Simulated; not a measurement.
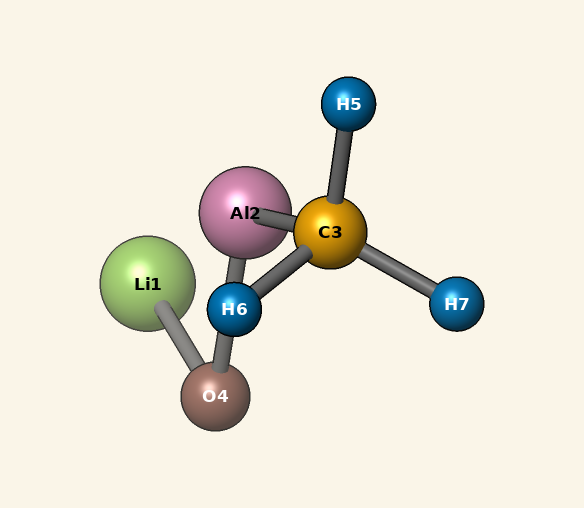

Al2 lies behind C3. The molecule seen a little off the C3–Al2 bond, C3 in front. Atoms fade into the background with distance from the viewer. The species has charge −1 and is a spin singlet. The computed structure is the end point of a PBE0-D4/def2-TZVPD optimisation. No frequency run is at hand to confirm it as a minimum.

Question: What is the torsion angle H5–C3–Al2–O4? The sign is positive where the front bond must turn clockwise to cover the back bond.

Answer: 178°, antiperiplanar (anti).

The PBE0-D4/def2-TZVPD run behind this (7 atoms in its input) needed 15 s (wall time) on 2 threads of Intel Xeon 6975P-C. The host was shared with other jobs. The program was a development build.
